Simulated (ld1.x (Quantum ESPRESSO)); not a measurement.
# Platinum: generating and testing a PAW potential

Task: generate the file, and judge it by its errors in other configurations, its logarithmic derivatives, its ghosts and its cutoff.

Program: ld1.x (Quantum ESPRESSO) 7.5. Reference atom: PBE, scalar-relativistic, spherical and spin-unpolarised. All values are calculated.

## 1. The atom and the settings

Typed settings, in words:

```json
{
  "element": "platinum (Pt, Z = 78)",
  "type": "PAW",
  "frozen core": "[Kr] 4d10 4f14",
  "valence charge": "18",
  "reference configuration": "5s2 5p6 5d9 6s1 6p0",
  "partial waves": "5s (bound): rcut 1.40, rcutus 1.55 bohr; 6s (bound): rcut 1.40, rcutus 1.55 bohr; 5p (bound): rcut 1.45, rcutus 1.95 bohr; 6p (bound, empty): rcut 1.45, rcutus 1.95 bohr; 5d (bound): rcut 1.30, rcutus 1.45 bohr; 5d channel at -0.1 Ry: rcut 1.30, rcutus 1.45 bohr",
  "local potential": "all-electron potential smoothed inside 1.75 bohr (lloc = -1)",
  "core correction": "Bessel-smoothed model core inside 1.25 bohr",
  "augmentation charge": "PSQ, inside the norm-conserving radii"
}
```

## 2. The generation run

Contents of Pt.in:

```
 &input
   title='Pt', zed=78., rel=1, dft='PBE', iswitch=3,
   config='[Xe] 4f14 5d9 6s1 6p0',
   nld=3, rlderiv=2.15, eminld=-9.0, emaxld=5.0, deld=0.04
 /
 &inputp
   pseudotype=3, lpaw=.true., tm=.true., lloc=-1, rcloc=1.75,
   nlcc=.true., new_core_ps=.true., rcore=1.25,
   which_augfun='PSQ', rmatch_augfun_nc=.true.,
   file_pseudopw='Pt.UPF', file_wfcaegen='ae.wfc', file_wfcncgen='nc.wfc', file_beta='beta', file_chi='chi', file_wfcusgen='us.wfc'
 /
6
5S  1  0   2.00   0.00  1.40  1.55  0.0
6S  2  0   1.00   0.00  1.40  1.55  0.0
5P  2  1   6.00   0.00  1.45  1.95  0.0
6P  3  1   0.00   0.00  1.45  1.95  0.0
5D  3  2   9.00   0.00  1.30  1.45  0.0
5D  3  2   0.00  -0.10  1.30  1.45  0.0
 &test
   configts(1)='5s2 5p6 5d9 6s1 6p0'
 /
```

Command:

```sh
$ ld1.x < Pt.in > Pt.out
```

Output in Pt.out (without the banner and most projector matrices):

```text
     Program LD1 v.7.5
     --------------------------- All-electron run ----------------------------

     Pt
     scalar relativistic calculation

     atomic number is 78.00
     dft =PBE   lsd =0 sic =0 latt =0  beta=0.20 tr2=1.0E-14
     Exchange-correlation= PBE
                           (   1   4   3   4   0   0   0)
     mesh =1277 r(mesh) =  98.81913 a.u. xmin = -7.00 dx = 0.01250
     1 Ry =  13.60569312 eV, c = 137.03599908

     n l     nl                  e(Ry)          e(Ha)          e(eV)
     1 0     1S 1( 2.00)     -5765.1789     -2882.5894    -78439.2542
     2 0     2S 1( 2.00)     -1012.7710      -506.3855    -13779.4512
     2 1     2P 1( 6.00)      -877.5779      -438.7889    -11940.0552
     3 0     3S 1( 2.00)      -237.8928      -118.9464     -3236.6959
     3 1     3P 1( 6.00)      -198.5305       -99.2653     -2701.1453
     4 0     4S 1( 2.00)       -51.1201       -25.5601      -695.5248
     4 1     4P 1( 6.00)       -38.2145       -19.1072      -519.9347
     3 2     3D 1(10.00)      -155.8883       -77.9441     -2120.9682
     5 0     5S 1( 2.00)        -7.4835        -3.7418      -101.8186
     5 1     5P 1( 6.00)        -4.1173        -2.0586       -56.0182
     4 2     4D 1(10.00)       -22.5518       -11.2759      -306.8335
     4 3     4F 1(14.00)        -5.1506        -2.5753       -70.0775
     5 2     5D 1( 9.00)        -0.4514        -0.2257        -6.1410
     6 0     6S 1( 1.00)        -0.4159        -0.2080        -5.6590
     6 1     6P 1( 0.00)        -0.0618        -0.0309        -0.8404

     final scf error:  8.4E-15 reached in  33 iterations

     Etot =  -36827.040744 Ry,  -18413.520372 Ha, -501057.414987 eV

     Ekin =   41083.472486 Ry,   20541.736243 Ha,  558969.119073 eV
     Encl =  -91527.342179 Ry,  -45763.671089 Ha,-1245292.930048 eV
     Eh   =   14325.193858 Ry,    7162.596929 Ha,  194904.191556 eV
     Exc  =    -708.364909 Ry,    -354.182454 Ha,   -9637.795568 eV

     normalization and overlap integrals

     s(1S/1S) =  1.000000  <r> =   0.0171  <r2> =    0.0004  r(max) =   0.0106
     s(2S/2S) =  1.000000  <r> =   0.0723  <r2> =    0.0062  r(max) =   0.0612
     s(2P/2P) =  1.000000  <r> =   0.0652  <r2> =    0.0052  r(max) =   0.0507
     s(3S/3S) =  1.000000  <r> =   0.1871  <r2> =    0.0400  r(max) =   0.1726
     s(3P/3P) =  1.000000  <r> =   0.1882  <r2> =    0.0411  r(max) =   0.1726
     s(4S/4S) =  1.000000  <r> =   0.4150  <r2> =    0.1944  r(max) =   0.3890
     s(4P/4P) =  1.000000  <r> =   0.4419  <r2> =    0.2219  r(max) =   0.4089
     s(3D/3D) =  1.000000  <r> =   0.1704  <r2> =    0.0340  r(max) =   0.1396
     s(5S/5S) =  1.000000  <r> =   0.9525  <r2> =    1.0184  r(max) =   0.8657
     s(5P/5P) =  1.000000  <r> =   1.1047  <r2> =    1.3824  r(max) =   0.9810
     s(4D/4D) =  1.000000  <r> =   0.4682  <r2> =    0.2534  r(max) =   0.4193
     s(4F/4F) =  1.000000  <r> =   0.5162  <r2> =    0.3247  r(max) =   0.3842
     s(5D/5D) =  1.000000  <r> =   1.6991  <r2> =    3.5189  r(max) =   1.2596
     s(6S/6S) =  1.000000  <r> =   2.9330  <r2> =    9.9362  r(max) =   2.3828
     s(6P/6P) =  1.000000  <r> =   5.0579  <r2> =   31.0052  r(max) =   3.6906

     ------------------------ End of All-electron run ------------------------

     --------------------- Generating PAW atomic setup --------------------

      Generating local potential from pseudized AE potential:
      Matching radius rcloc =   1.7500

      Local pseudo, rcloc= 1.765 Estimated cut-off energy=     8.19 Ry

      Computing core charge for nlcc:

       r > 1.26 : true rho core
      Core charge pseudized with two Bessel functions
      Integrated core pseudo-charge :   4.89
      Wfc-us  5S rcutus= 1.558  Estimated cut-off energy=    23.03 Ry
      Wfc-us  6S rcutus= 1.558  Estimated cut-off energy=    46.28 Ry
      Wfc-us  5P rcutus= 1.951  Estimated cut-off energy=    23.02 Ry
      Wfc-us  6P rcutus= 1.951  Estimated cut-off energy=    42.85 Ry
      Wfc-us  5D rcutus= 1.445  Estimated cut-off energy=    53.97 Ry
      Wfc-us  5D rcutus= 1.445  Estimated cut-off energy=    54.72 Ry

     Required augmentation: PSQ   radius:    1.950000

     Q pseudized with Bessel functions
     Expected ecutrho=     247.3711 due to l1=  2   l2=  2

     Estimated PAW energy = -916.359678 Ryd

     The PAW screened D coefficients
     6.71154     3.73648     0.00000     0.00000     0.00000     0.00000
     3.73648     1.51017     0.00000     0.00000     0.00000     0.00000
     0.00000     0.00000    -1.68720     0.71489     0.00000     0.00000
     0.00000     0.00000     0.71489     0.16982     0.00000     0.00000
     0.00000     0.00000     0.00000     0.00000    -0.39633    -0.30438
     0.00000     0.00000     0.00000     0.00000    -0.30438    -0.23361

     The PAW descreened D coefficients (US)
    -1.93207    -1.36440     0.00000     0.00000     0.00000     0.00000
    -1.36440    -1.11346     0.00000     0.00000     0.00000     0.00000
     0.00000     0.00000     1.45723    -0.64736     0.00000     0.00000
     0.00000     0.00000    -0.64736    -1.95499     0.00000     0.00000
     0.00000     0.00000     0.00000     0.00000    -0.50309    -0.38858
     0.00000     0.00000     0.00000     0.00000    -0.38858    -0.29975

     ------------------- End of pseudopotential generation -------------------

     [... the all-electron block is printed once more ...]


     Computing logarithmic derivative in   2.14269
     Computing logarithmic derivative in   2.14269
     Computing the partial wave expansion
     R is outside the sphere for l=    0 j= 0.00
     R is outside the sphere for l=    0 j= 0.00
     R is outside the sphere for l=    1 j= 0.00
     R is outside the sphere for l=    1 j= 0.00
     R is outside the sphere for l=    2 j= 0.00
     R is outside the sphere for l=    2 j= 0.00

     ---------------------- Testing the pseudopotential ----------------------

     Pt
     scalar relativistic calculation

     atomic number is 78.00   valence charge is 18.00
     dft = SLA  PW   PBX  PBC   lsd =0 sic =0 latt =0  beta=0.20 tr2=1.0E-14
     mesh =1277 r(mesh) =  98.81913 xmin = -7.00 dx = 0.01250

     n l     nl             e AE (Ry)        e PS (Ry)    De AE-PS (Ry)
     1 0     5S   1( 2.00)       -7.48353       -7.48349       -0.00004
     2 1     5P   1( 6.00)       -4.11726       -4.11723       -0.00003
     3 2     5D   1( 9.00)       -0.45135       -0.45134       -0.00001
     2 0     6S   1( 1.00)       -0.41593       -0.41592       -0.00000
     3 1     6P   1( 0.00)       -0.06177       -0.06177       -0.00000

     eps = 4.5E-16  iter =  6

     Etot =  -36827.040744 Ry,  -18413.520372 Ha, -501057.414987 eV
     Etotps =  -916.359693 Ry,    -458.179847 Ha,  -12467.708776 eV

     Ekin =     412.182801 Ry,     206.091400 Ha,    5608.032696 eV
     Encl =    -823.699334 Ry,    -411.849667 Ha,  -11207.000361 eV
     Ehrt =     203.521966 Ry,     101.760983 Ha,    2769.057419 eV
     Ecxc =    -708.365127 Ry,    -354.182563 Ha,   -9637.798531 eV
     (Ecc =      -8.320738 Ry,      -4.160369 Ha,    -113.209406 eV)

     ---------------------- End of pseudopotential test ----------------------
```

Wall time 2.7 s (1 thread of Neoverse-V1, shared host). (Generation and the later configuration tests together.)

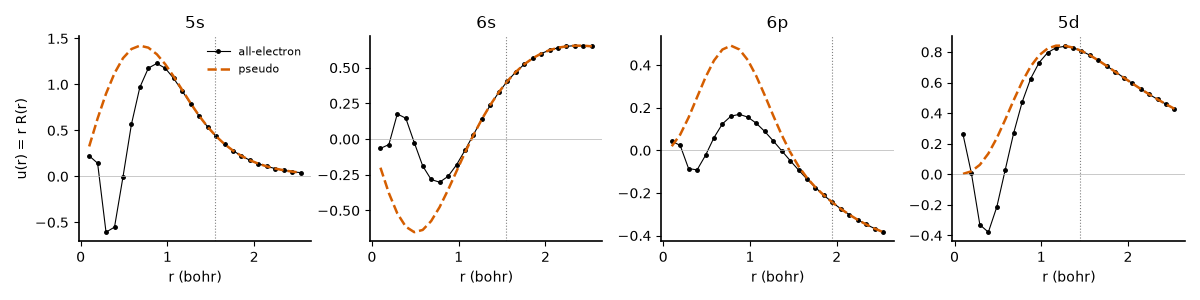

All-electron and pseudo partial waves (5s, 6s, 6p, 5d), with the matching radii dotted. The curves join 26 sampled radii, too few to resolve the innermost nodes.

[end of part 1 of 2]
